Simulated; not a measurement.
## Run report: Si$_{2}$H$_{5}$ (charge +1), single-point calculation

System: Si$_{2}$H$_{5}$, charge +1.
Method: RHF-CCSD(T), frozen core/def2-TZVPP.

The geometry comes from this level: PBE0-D4/def2-TZVPP.

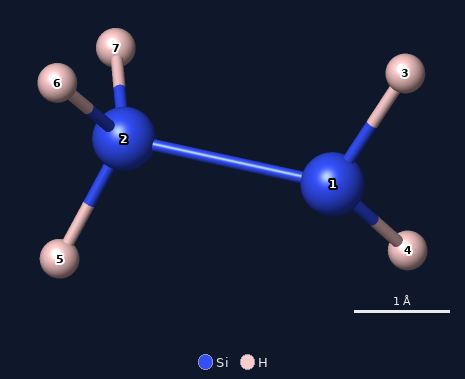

The structure as given in the input (ball-and-stick view, seen at a tilt; atoms are numbered from 1 in the order of the input).

Input file
```yaml
crystal:
  periodic: [false, false, false]
  atoms:
    - { symbol: Si, position_ang: [1.17816034, -0.06022302, 0.26497406] }
    - { symbol: Si, position_ang: [-1.10472071, 0.10724487, -0.13794354] }
    - { symbol: H, position_ang: [2.02865195, 0.72748204, -0.66823292] }
    - { symbol: H, position_ang: [1.6870577, -1.45545028, 0.36012768] }
    - { symbol: H, position_ang: [-1.83898178, -0.62821726, 0.92470554] }
    - { symbol: H, position_ang: [-1.49946399, 1.53966105, -0.09759006] }
    - { symbol: H, position_ang: [-1.49791351, -0.45473739, -1.46024076] }
total_charge: 1
basis:
  gaussian: { orbitals: def2-TZVPP }
correlation:
  method: ccsd_t
```

Run on 4 threads of Intel Xeon @ 2.50GHz (Skylake/Cascade Lake), 64 GiB of memory available, shared host.

Command:
```bash
dft run input.yaml --threads 4 --pin off --max-ram 10240MiB --backend cpu --events-out ev --progress --plain --runs-dir out
```

Output
```
Engine: dft, x86_64-unknown-linux-gnu
Functional definition: HF
  exchange = exact_x
  correlation = 0
859 factors; integrals over basis functions are off by at most 8.9e-4 eV
mean field evaluation 1: about -15793.7209 eV, gradient 1.6e1 eV
mean field evaluation 2: about -15793.7208 eV, gradient 1.7e1 eV
mean field evaluation 4: about -15795.0697 eV, gradient 1.6e0 eV
mean field evaluation 8: about -15795.0889 eV, gradient 1.3e-1 eV
mean field evaluation 16: about -15794.9532 eV, gradient 5.0e0 eV
mean field -15795.08921375 eV, -580.4588223092 hartree, gradient 1.3e-6 eV, S^2 0.000000; 0 other end points of the search recorded, 0 dependent functions left out
10 core orbitals not correlated: weight in the atoms' cores, before any rotation towards them, 1.000 or more for the frozen orbitals, at most 0.000 for the correlated occupied ones
reference -15795.08921375 eV, -580.4588223092 hartree; 6, 6 occupied and 138, 138 virtual orbitals, 859 factors
second order -6.14234219 eV of doubles, -0.00000000 eV of singles
cycle   1  -7.04481061 eV  change   -9.0e-1 eV  update   7.6e-2
cycle   2  -7.39728586 eV  change   -3.5e-1 eV  update   2.8e-2
cycle   3  -7.41998562 eV  change   -2.3e-2 eV  update   9.8e-3
cycle   4  -7.41675356 eV  change    3.2e-3 eV  update   4.2e-3
cycle   5  -7.41523469 eV  change    1.5e-3 eV  update   2.0e-3
cycle   6  -7.41519400 eV  change    4.1e-5 eV  update   9.3e-4
cycle   7  -7.41529807 eV  change   -1.0e-4 eV  update   3.4e-4
cycle   8  -7.41538118 eV  change   -8.3e-5 eV  update   1.3e-4
cycle   9  -7.41538988 eV  change   -8.7e-6 eV  update   4.2e-5
cycle  10  -7.41537324 eV  change    1.7e-5 eV  update   2.0e-5
cycle  11  -7.41537346 eV  change   -2.2e-7 eV  update   1.1e-5
```

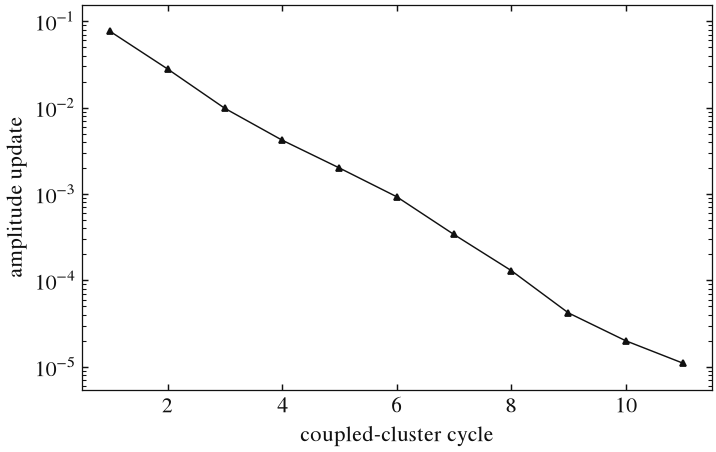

Convergence of the coupled-cluster equations: amplitude update against the coupled-cluster cycle. The residual falls at every step.

```
perturbative correction -0.21976154 eV, -0.0080760876 hartree
Total energy: -15802.72434874 eV, -580.7394083451 hartree
```

Key numbers

```csv
quantity,value
outcome,converged
total energy,−15802.7243 eV
mean-field energy,−15795.0892 eV
CCSD correlation,−7.4154 eV
(T) correction,−0.2198 eV
T1 diagnostic,0.015
SCF solution under orbital rotations,stable
wall time,4.8 s (CPU time 15 s)
peak memory,0.91 GiB
```
